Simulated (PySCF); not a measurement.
**triplet BrNO: levels of theory compared**

Aim: a comparison of 6 runs (UHF/3-21G, U-r2SCAN/def2-TZVP, UPBE0/def2-TZVP, UTPSS/def2-TZVP, RPA@PBE/def2-TZVP, USCS-MP2/def2-TZVP) of triplet BrNO. Input form: a Python script.

The calculation is run with PySCF 2.14.0.

## (1) Starting point

BrNO: 3 atoms, total charge 0, spin state triplet. SMILES of the parent species: `O=NBr`. The coordinates come from a PBE0-D4/def2-TZVP relaxation. That shape belongs to the parent species and isn't relaxed for this state.

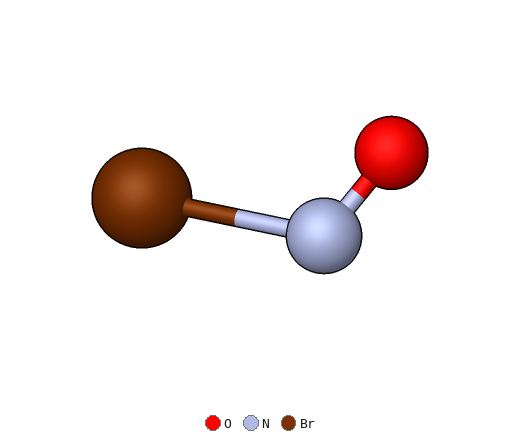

The structure, seen from a chosen angle (oxygen red, nitrogen light blue, bromine brown).

## (2) A single-point energy at UHF/3-21G (run 1)

Input file calc.py:

```python
from pyscf import gto

mol = gto.M(
    atom='''
O    0.941780  -0.646800   0.448530
N   -0.044940  -0.636480  -0.092930
Br  -0.896840   1.283280  -0.355590
''',
    basis='3-21g',
    verbose=4,
    charge=0,
    spin=2,
    max_memory=1860,
)

mf = mol.UHF()
mf.conv_tol = 1e-10
mf.kernel()
if not mf.converged:
    mf = mf.newton().run(mf.mo_coeff, mf.mo_occ)

etot = mf.e_tot
print('Final energy', etot)
```

Run with:

```
OMP_NUM_THREADS=1 python calc.py
```

Standard output:

```text
PySCF version 2.14.0

[... 38 lines left out ...]
WARN: HOMO -0.046383104496913 >= LUMO -0.305368918676521
[... 82 lines left out ...]
converged SCF energy = -2688.49737662265  <S^2> = 2.0810427  2S+1 = 3.0535505
Final energy -2688.4973766226462
```

It took 1.4 s on 1 thread of AMD EPYC 7R43 (Zen 3), shared host; peak memory 0.12 GiB.

## (3) A single-point energy at U-r2SCAN/def2-TZVP (run 2)

Input file run.py:

```python
from pyscf import gto, dft

mol = gto.M(
    atom='''
O    0.941780  -0.646800   0.448530
N   -0.044940  -0.636480  -0.092930
Br  -0.896840   1.283280  -0.355590
''',
    max_memory=1860,
    basis='def2-tzvp',
    spin=2,
    charge=0,
    verbose=3,
)

calc0 = dft.UKS(mol)
calc0.xc = 'r2scan'
calc0.grids.level = 5
calc0.conv_tol = 1e-10
calc0.kernel()
if not calc0.converged:
    calc0 = calc0.newton().run(calc0.mo_coeff, calc0.mo_occ)

energy = calc0.e_tot
print('Final energy', energy)
```

Run with:

```
OMP_NUM_THREADS=1 python run.py
```

Standard output:

```text
WARN: HOMO -0.132992421183809 >= LUMO -0.271655500248806

WARN: HOMO -0.159161768389761 >= LUMO -0.250681562798789

WARN: HOMO -0.187025556783112 >= LUMO -0.239568317860078

WARN: HOMO -0.178645284165569 >= LUMO -0.23409331368314

WARN: HOMO -0.189065616477833 >= LUMO -0.236702711388112

WARN: HOMO -0.184042903306242 >= LUMO -0.234729609577528

WARN: HOMO -0.185194143286651 >= LUMO -0.233782673875453

WARN: HOMO -0.185290925099316 >= LUMO -0.233937916020409

WARN: HOMO -0.185300248550256 >= LUMO -0.233896029149186

WARN: HOMO -0.185263979624501 >= LUMO -0.233863438977671

WARN: HOMO -0.185275275016672 >= LUMO -0.233878388441703

WARN: HOMO -0.185278440503751 >= LUMO -0.233877083873466

WARN: HOMO -0.185278165577415 >= LUMO -0.233876220798059

WARN: HOMO -0.185278096872821 >= LUMO -0.233876362915268

WARN: HOMO -0.185279568341485 >= LUMO -0.233876764609505

WARN: HOMO -0.185278665313611 >= LUMO -0.233876441224147

converged SCF energy = -2703.9692523605  <S^2> = 2.0118808  2S+1 = 3.0079101
Final energy -2703.9692523605036
```

Wall time 53 s (1 thread of AMD EPYC 7R43 (Zen 3), shared host); peak memory 0.62 GiB.

Runs 3 to 5 aren't shown in full; the table further down has their settings and results.

## (4) A single-point energy at USCS-MP2/def2-TZVP (run 6)

Input file run.py:

```python
from pyscf import gto, mp

mol = gto.Mole()
mol.atom = '''
O      1.779706    -1.222275     0.847599
N     -0.084924    -1.202773    -0.175612
Br    -1.694782     2.425048    -0.671968
'''
mol.unit = 'bohr'
mol.basis = 'def2-tzvp'
mol.verbose = 3
mol.spin = 2
mol.max_memory = 1860
mol.charge = 0
mol.build()

mf = mol.UHF()
mf.conv_tol = 1e-10
mf.kernel()
if not mf.converged:
    mf = mf.newton().run(mf.mo_coeff, mf.mo_occ)

pt = mp.MP2(mf, frozen=11).run()
e_final = mf.e_tot + 1.2 * pt.e_corr_os + pt.e_corr_ss / 3
print('Final energy', e_final)
```

Run with:

```
OMP_NUM_THREADS=1 python run.py
```

Standard output:

```text
WARN: HOMO -0.0479716246267259 >= LUMO -0.285967004632411

converged SCF energy = -2701.6636932394  <S^2> = 2.103549  2S+1 = 3.0682562
E(UMP2) = -2702.31273843282  E_corr = -0.649045193420521
E(SCS-UMP2) = -2702.28144603672  E_corr = -0.617752797320305
Final energy -2702.2814460367163
```

Run time: 12 s. Hardware: 1 thread of AMD EPYC 7R43 (Zen 3), shared host; peak memory 0.34 GiB.

## (5) Overview of the runs

```
run               level  integration grid  frozen core orbitals   energy (Eh)  dipole moment (D) of the reference  HOMO energy (eV)   ⟨S²⟩  wall time
  1           UHF/3-21G                 –                     –  -2688.497377                                0.17            -11.04  2.081      1.4 s
  2  U-r2SCAN/def2-TZVP                 5                     –  -2703.969252                                0.04             -5.04  2.012       53 s
  3     UPBE0/def2-TZVP                 5                     –  -2703.608528                                0.02             -6.41  2.013       30 s
  4     UTPSS/def2-TZVP                 5                     –  -2703.975255                                0.06             -4.74  2.007       49 s
  5   RPA@PBE/def2-TZVP                 5                    11  -2702.628490                                0.07             -4.51  2.004       29 s
  6  USCS-MP2/def2-TZVP                 –                    11  -2702.281446                                0.14            -11.17  2.104       12 s
```

## (6) Summary of results

| quantity | value |
| --- | --- |
| run 6: total energy | -2702.28145 Eh |
| run 6: dipole moment (Hartree–Fock density) | 0.14 D |
| run 6: HOMO energy (Hartree–Fock orbitals) (highest over α and β) | -11.17 eV |
| run 6: LUMO energy (Hartree–Fock orbitals) (lowest over α and β) | -0.66 eV |
| run 6: correlation energy (11 core orbitals frozen) | -617.8 mEh |
| run 6: ⟨S²⟩ | 2.104 |

What this shows: Among the runs that give it from their own density at one geometry, the dipole moment runs from 0.02 D (UPBE0/def2-TZVP) to 0.17 D (UHF/3-21G). Basis or surroundings differ between these two runs. Totals of different functionals can't be ranked against each other. Spin contamination: run 6 ⟨S²⟩ = 2.10. All runs together took 2.9 min, the longest 53 s.
